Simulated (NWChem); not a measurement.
Geometry relaxation of HCl (part 1 of 2)

- system: HCl
- method: B3LYP/def2-TZVP, RKS (NWChem 7.3.0)

The geometry comes from this level: PBE0-D4/def2-TZVP.

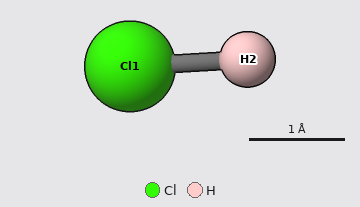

Fig. 1: The structure as given in the input (ball-and-stick view, seen at a tilt; atoms are numbered from 1 in the order of the input).

Input file
```
START a
TITLE "ClH B3LYP"
memory 2200 mb

GEOMETRY
   Cl       0.546000      -0.178500       0.280800
   H       -0.546000       0.178500      -0.280800
END

BASIS spherical bse
   * library def2-TZVP
END

DFT
   xc b3lyp
   mult 1
   grid xcoarse
   convergence energy 1e-08
   maxiter 100
   mulliken
   print low
END

DRIVER
   tight
   maxiter 40
END

TASK dft optimize
```

Run on 1 thread of Intel Xeon (Sapphire Rapids), 16 GiB of memory available, shared host.

Launch command:
```bash
nwchem a.nw > a.out
```

Output
```
Northwest Computational Chemistry Package (NWChem) 7.3.0
             --------------------------------------------------------

           Job information
           ---------------

    nwchem branch   = 7.3.0
    use scalapack   = T
    input           = a.nw
    prefix          = a.
    data base       = ./a.db
    status          = startup
    nproc           =        1

           Memory information
           ------------------

    heap     =     72089598 doubles =      550.0 Mbytes
    stack    =     72089595 doubles =      550.0 Mbytes
    global   =    144179200 doubles =     1100.0 Mbytes (distinct from heap & stack)
    total    =    288358393 doubles =     2200.0 Mbytes
    verify   = yes
    hardfail = no

           Directory information
           ---------------------

  0 permanent = .
  0 scratch   = .

                                NWChem Input Module
                                -------------------

                                     ClH B3LYP
                                     ---------

 Scaling coordinates for geometry "geometry" by  1.889725989
 (inverse scale =  0.529177249)

 ORDER OF PRIMARY AXIS IS BEING SET TO 4
 C4V symmetry detected

          ------
          auto-z
          ------
  no constraints, skipping    0.0000000000000000
  no constraints, skipping    0.0000000000000000

                             Geometry "geometry" -> ""
                             -------------------------

 Output coordinates in angstroms (scale by  1.889725989 to convert to a.u.)

  No.       Tag          Charge          X              Y              Z
 ---- ---------------- ---------- -------------- -------------- --------------
    1 Cl                  17.0000     0.00000000     0.00000000     0.07104397
    2 H                    1.0000     0.00000000     0.00000000    -1.20774748

      Atomic Mass
      -----------

      Cl                34.968850
      H                  1.007825

 Effective nuclear repulsion energy (a.u.)       7.0347774593

            Nuclear Dipole moment (a.u.)
            ----------------------------
        X                 Y               Z
 ---------------- ---------------- ----------------
     0.0000000000     0.0000000000     0.0000000000

      Symmetry information
      --------------------

 Group name             C4v
 Group number             18
 Group order               8
 No. of unique centers     2

      Symmetry unique atoms

     1    2

                                Z-matrix (autoz)
                                --------

 Units are Angstrom for bonds and degrees for angles

      Type          Name      I     J     K     L     M      Value
      ----------- --------  ----- ----- ----- ----- ----- ----------
    1 Stretch                  1     2                       1.27879

            XYZ format geometry
            -------------------
     2
 geometry
 Cl                    0.00000000     0.00000000     0.07104397
 H                     0.00000000     0.00000000    -1.20774748

 ==============================================================================
                                internuclear distances
 ------------------------------------------------------------------------------
       center one      |      center two      | atomic units |  angstroms
 ------------------------------------------------------------------------------
    2 H                |   1 Cl               |     2.41657  |     1.27879
 ------------------------------------------------------------------------------
                         number of included internuclear distances:          1
 ==============================================================================

 Summary of "ao basis" -> "" (spherical)
 ------------------------------------------------------------------------------
       Tag                 Description            Shells   Functions and Types
 ---------------- ------------------------------  ------  ---------------------
 *                         def2-TZVP                  on all atoms

                           NWChem Geometry Optimization
                           ----------------------------

                                     ClH B3LYP

  no constraints, skipping    0.0000000000000000
 maximum gradient threshold         (gmax) =   0.000015
 rms gradient threshold             (grms) =   0.000010
 maximum cartesian step threshold   (xmax) =   0.000060
 rms cartesian step threshold       (xrms) =   0.000040
 fixed trust radius                (trust) =   0.300000
 maximum step size to saddle      (sadstp) =   0.100000
 energy precision                  (eprec) =   5.0D-06
 maximum number of steps          (nptopt) =   40
 initial hessian option           (inhess) =    0
 line search option               (linopt) =    1
 hessian update option            (modupd) =    1
 saddle point option              (modsad) =    0
 initial eigen-mode to follow     (moddir) =    0
 initial variable to follow       (vardir) =    0
 follow first negative mode     (firstneg) =    T
 apply conjugacy                    (opcg) =    F
 source of zmatrix                         =   autoz

          -------------------
          Energy Minimization
          -------------------

 Names of Z-matrix variables
    1

 Variables with the same non-blank name are constrained to be equal

 Using diagonal initial Hessian
 Scaling for Hessian diagonals: bonds = 1.00  angles = 0.25  torsions = 0.10

          --------
          Step   0
          --------

                         Geometry "geometry" -> "geometry"
                         ---------------------------------

 Output coordinates in angstroms (scale by  1.889725989 to convert to a.u.)

  No.       Tag          Charge          X              Y              Z
 ---- ---------------- ---------- -------------- -------------- --------------
    1 Cl                  17.0000     0.00000000     0.00000000     0.07104397
    2 H                    1.0000     0.00000000     0.00000000    -1.20774748

      Atomic Mass
      -----------

      Cl                34.968850
      H                  1.007825

 Effective nuclear repulsion energy (a.u.)       7.0347774593

            Nuclear Dipole moment (a.u.)
            ----------------------------
        X                 Y               Z
 ---------------- ---------------- ----------------
     0.0000000000     0.0000000000     0.0000000000

      Symmetry information
      --------------------

 Group name             C4v
 Group number             18
 Group order               8
 No. of unique centers     2

      Symmetry unique atoms

     1    2

                                 NWChem DFT Module
                                 -----------------

                                     ClH B3LYP

                      Basis "ao basis" -> "ao basis" (spherical)
                      -----
  [basis functions not shown]

 Summary of "ao basis" -> "ao basis" (spherical)
 ------------------------------------------------------------------------------
       Tag                 Description            Shells   Functions and Types
 ---------------- ------------------------------  ------  ---------------------
 Cl                        def2-TZVP                13       37   5s5p2d1f
 H                         def2-TZVP                 4        6   3s1p

  Caching 1-el integrals

 !! scf_movecs_sym_adapt:    6 vectors were symmetry contaminated

  Symmetry fudging

 !! scf_movecs_sym_adapt:    6 vectors were symmetry contaminated

   Time after variat. SCF:      0.1

     ---------------------------------------------
      Total Density - Mulliken Population Analysis
     ---------------------------------------------

    Atom       Charge   Shell Charges
 -----------   ------   -------------------------------------------------------
    1 Cl  17    17.39   2.01  0.45  1.52  1.10  0.84  4.19  1.69  1.11  2.91  1.56  0.01  0.01  0.00
    2 H    1     0.61   0.17  0.34  0.08  0.03
   Time prior to 1st pass:      0.1

           Memory utilization after 1st SCF pass:
           Heap Space remaining (MW):       38.46            38457670
          Stack Space remaining (MW):       72.09            72089260

   convergence    iter        energy       DeltaE   RMS-Dens  Diis-err    time
 ---------------- ----- ----------------- --------- --------- ---------  ------
 d= 0,ls=0.0,diis     1   -460.8132114767 -4.68D+02  7.84D-03  5.31D-01     0.3
 d= 0,ls=0.0,diis     2   -460.8254877824 -1.23D-02  5.17D-03  6.76D-02     0.4
 d= 0,ls=0.0,diis     3   -460.8307073521 -5.22D-03  2.15D-03  3.34D-02     0.5
 d= 0,ls=0.0,diis     4   -460.8350693113 -4.36D-03  1.69D-04  8.68D-05     0.6
 d= 0,ls=0.0,diis     5   -460.8350775383 -8.23D-06  4.12D-05  1.08D-05     0.7
 d= 0,ls=0.0,diis     6   -460.8350784636 -9.25D-07  4.37D-06  7.14D-08     0.8
 d= 0,ls=0.0,diis     7   -460.8350784722 -8.64D-09  6.40D-07  1.08D-09     0.9

         Total DFT energy =     -460.835078472225
      One electron energy =     -650.055106243140
           Coulomb energy =      210.810018565113
    Exchange-Corr. energy =      -28.624768253520
 Nuclear repulsion energy =        7.034777459321

 Numeric. integr. density =       18.000021516808

     Total iterative time =      0.8s

                  Occupations of the irreducible representations
                  ----------------------------------------------

                     irrep           alpha         beta
                     --------     --------     --------
                     a1                5.0          5.0
                     a2                0.0          0.0
                     b1                0.0          0.0
                     b2                0.0          0.0
                     e                 4.0          4.0

     ---------------------------------------------
      Total Density - Mulliken Population Analysis
     ---------------------------------------------

    Atom       Charge   Shell Charges
 -----------   ------   -------------------------------------------------------
    1 Cl  17    17.23   2.01  0.43  1.53  1.14  0.82  4.19  1.67  1.16  2.72  1.53  0.01  0.02  0.00
    2 H    1     0.77   0.24  0.43  0.06  0.03

     -------------------------------------------
      Total Density - Lowdin Population Analysis
     -------------------------------------------

    Atom       Charge   Shell Charges
 -----------   ------   -------------------------------------------------------
    1 Cl  17    17.05   1.98  0.84  1.14  0.94  0.84  3.93  1.90  1.27  2.48  1.69  0.01  0.03  0.00
    2 H    1     0.95   0.24  0.41  0.19  0.11

                         DFT ENERGY GRADIENTS

    atom               coordinates                        gradient
                 x          y          z           x          y          z
   1 Cl      0.000000   0.000000   0.134254    0.000000   0.000000  -0.000489
   2 H       0.000000   0.000000  -2.282312    0.000000   0.000000   0.000489

  no constraints, skipping    0.0000000000000000

@ ---- ---------------- -------- -------- -------- -------- -------- --------
@    0    -460.83507847  0.0D+00  0.00049  0.00049  0.00000  0.00000      1.2

                                Z-matrix (autoz)
                                --------

 Units are Angstrom for bonds and degrees for angles

      Type          Name      I     J     K     L     M      Value     Gradient
      ----------- --------  ----- ----- ----- ----- ----- ---------- ----------
    1 Stretch                  1     2                       1.27879   -0.00049

  no constraints, skipping    0.0000000000000000
  no constraints, skipping    0.0000000000000000
  no constraints, skipping    0.0000000000000000

                                 NWChem DFT Module
                                 -----------------

                                     ClH B3LYP

  Caching 1-el integrals
   Time after variat. SCF:      1.2

     ---------------------------------------------
      Total Density - Mulliken Population Analysis
     ---------------------------------------------

    Atom       Charge   Shell Charges
 -----------   ------   -------------------------------------------------------
    1 Cl  17    17.23   2.01  0.43  1.53  1.14  0.82  4.19  1.67  1.16  2.72  1.53  0.01  0.02  0.00
    2 H    1     0.77   0.24  0.43  0.06  0.03
   Time prior to 1st pass:      1.2

           Memory utilization after 1st SCF pass:
           Heap Space remaining (MW):       38.46            38457670
          Stack Space remaining (MW):       72.09            72089260

   convergence    iter        energy       DeltaE   RMS-Dens  Diis-err    time
 ---------------- ----- ----------------- --------- --------- ---------  ------
 d= 0,ls=0.0,diis     1   -460.8350787660 -4.68D+02  1.24D-05  7.39D-07     1.4
 d= 0,ls=0.0,diis     2   -460.8350788347 -6.88D-08  4.93D-06  7.58D-08     1.5
 d= 0,ls=0.0,diis     3   -460.8350788412 -6.50D-09  1.64D-06  2.40D-08     1.6

         Total DFT energy =     -460.835078841249
      One electron energy =     -650.047857167767
           Coulomb energy =      210.806394364207
    Exchange-Corr. energy =      -28.624530028656
 Nuclear repulsion energy =        7.030913990967

 Numeric. integr. density =       18.000019368606

     Total iterative time =      0.3s

                  Occupations of the irreducible representations
                  ----------------------------------------------

                     irrep           alpha         beta
                     --------     --------     --------
                     a1                5.0          5.0
                     a2                0.0          0.0
                     b1                0.0          0.0
                     b2                0.0          0.0
                     e                 4.0          4.0

     ---------------------------------------------
      Total Density - Mulliken Population Analysis
     ---------------------------------------------

    Atom       Charge   Shell Charges
 -----------   ------   -------------------------------------------------------
    1 Cl  17    17.23   2.01  0.43  1.53  1.14  0.82  4.19  1.67  1.16  2.72  1.53  0.01  0.02  0.00
    2 H    1     0.77   0.24  0.43  0.06  0.03

     -------------------------------------------
      Total Density - Lowdin Population Analysis
     -------------------------------------------
```

The NWChem run behind this (2 atoms in its input) took 4.5 s (wall time) on one thread of Intel Xeon Platinum 8488C (Sapphire Rapids). The machine was shared with other jobs, which can slow a run.
